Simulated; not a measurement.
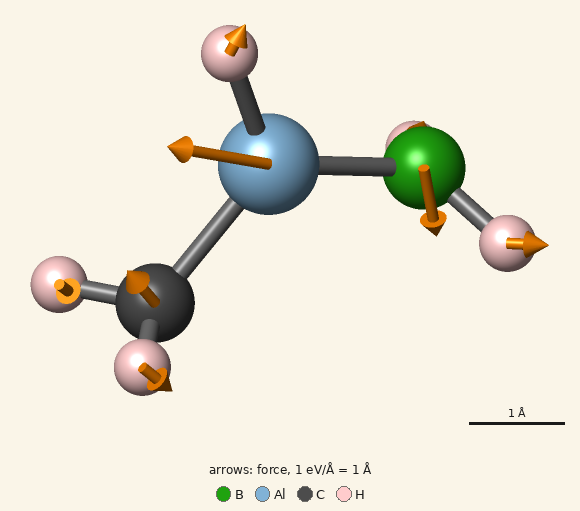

Starting geometry of CH5AlB (charge −1) with the computed forces as orange arrows. A ball-and-stick model, seen at a tilt.

The run was meant to prepare an end point of a later path (inversion) calculation, from a guessed geometry; whether the relaxed structure still is that end point isn't judged here.

All numbers below come from an electronic-structure code, RKS PBE/def2-TZVP. Settings: no spin polarisation; force threshold 0.015 eV/Å; at most 40 steps.

Q: What follows when this structure is relaxed?

A: It isn't relaxed: the largest force vector, on the Al atom, is 1.40 eV/Å. The final displacements have little in common with the starting forces (cosine between the two patterns 0.03). The atom that moves furthest after the best rigid fit is the B atom (1.09 Å). Largest moves by element: B 1.09 Å, Al 1.03 Å, H 0.95 Å, C 0.89 Å. Near-neighbour distances that change, for instance: B–C 3.317 → 1.487 Å, Al–C 1.896 → 2.347 Å, Al–B 2.013 → 2.387 Å, Al–H 1.651 → 1.689 Å. New bonds form: B–C (3.32 → 1.49 Å). Bond angles that change, for instance: B–Al–C 116.1° → 36.6°, C–Al–H 116.8° → 80.2°, Al–B–H 120.0° → 102.0°. Over 17 accepted moves (18 points after the start) the energy falls by 230.4 kJ/mol. Largest force component: 1 eV/Å at the start, 0.01 eV/Å at the end. The line search rejected the trial step at point 16 of the run, counted from 0. The run took 30 s on 2 threads of Arm Neoverse V2 (shared host), peak memory 0.2 GiB.

Limits of the set-up: the basis has no diffuse functions, which an anion needs.
